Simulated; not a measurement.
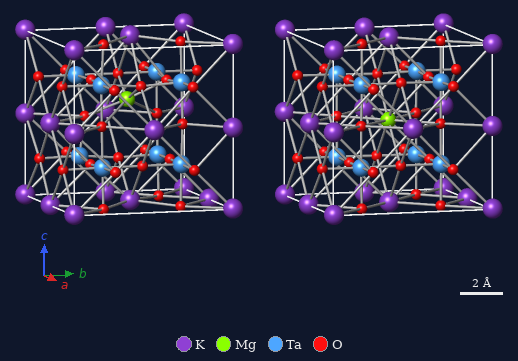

Two geometries of a defect cell of composition K7MgTa8O23 (cell charge −1), drawn at one scale. One is the start of a relaxation, the other its converged end. A ball-and-stick model of the cell of the calculation (origin shifted), seen slightly off an axis.

Theory: DFT, PBEsol, PAW, plane waves. Settings: plane-wave cutoff 420 eV; k-point mesh 1 × 1 × 1; mesh shifted by (0.25, 0.25, 0.25); collinear spin; atoms relaxed in a fixed cell; force threshold 0.03 eV/Å; at most 80 steps.

Q: Which one is relaxed?

A: The left one is the relaxed one. The Mg atom moves most: 1.00 Å roughly along +c. By element the largest moves are Mg 1.00 Å, O 0.37 Å, Ta 0.12 Å, K 0.09 Å. The lattice vectors keep their values. Some distances before and after: K–Mg 4.007 → 3.105 Å, Mg–O 2.812 → 3.657 Å, Mg–O 2.788 → 3.603 Å, Mg–O 2.855 → 3.657 Å. Bond angles that change, for instance: Ta–O–Ta 179.7° → 157.8°, K–O–K 179.3° → 164.7°, K–O–Ta 89.3° → 77.3°. The energy falls by 1.272 eV per cell of the calculation in 13 geometry steps. Largest force component: 1.3 eV/Å at the start, 0.02 eV/Å at the end.

Limits of the set-up: the periodic images lie only 8.0 Å apart, so the values are limited by the cell's size; the cell is charged, on a uniform background, and energies carry no finite-size correction.

Timing: the run behind this (39 atoms in its input, 3 SCF iterations) took 1.9 min on 7 threads of Arm Neoverse V2. The command was `dft run in.yaml --threads 7 --pin off --max-ram 13300MiB --runs-dir r --events-out ev --progress --plain`. The host was shared, so the time is rough. The program was a development build.
